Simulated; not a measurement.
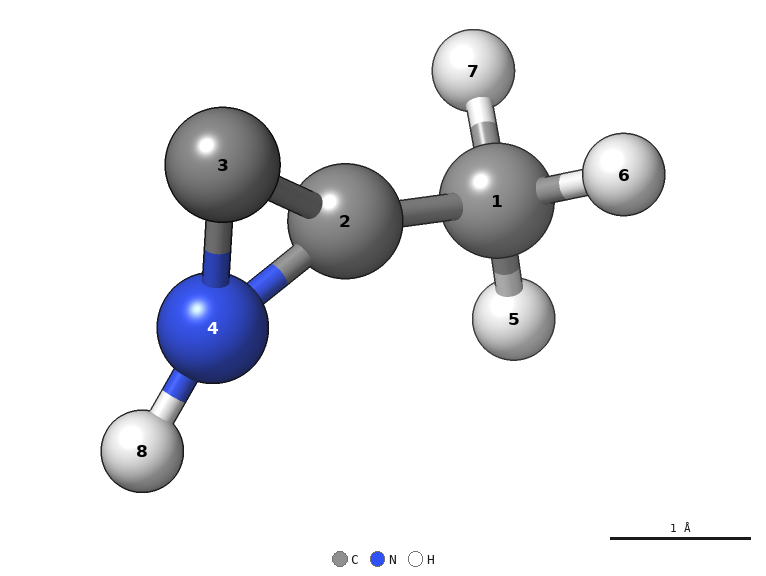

Atoms carry their numbers in the input. Charge +1, singlet. The geometry was computed by an optimisation with PBE0-D4/def2-TZVP. No frequency run is at hand to confirm it as a minimum.

Give these bond angles: C2–C1–H5, C2–C1–H6, H5–C1–H6, H6–C1–H7, C1–C2–C3, C1–C2–N4, C3–C2–N4, C2–C3–N4, C2–N4–C3, C2–N4–H8, C3–N4–H8.

| angle | degrees |
| --- | --- |
| C2–C1–H5 | 113.7 |
| C2–C1–H6 | 107.5 |
| H5–C1–H6 | 111.6 |
| H6–C1–H7 | 104.6 |
| C1–C2–C3 | 155.6 |
| C1–C2–N4 | 145.2 |
| C3–C2–N4 | 59.2 |
| C2–C3–N4 | 53.8 |
| C2–N4–C3 | 67.0 |
| C2–N4–H8 | 148.1 |
| C3–N4–H8 | 144.9 |

Timing: the PBE0-D4/def2-TZVP run behind this (8 atoms in its input) took 19 s on 2 threads of Arm Neoverse V2. The host was shared, and the program was a development build.
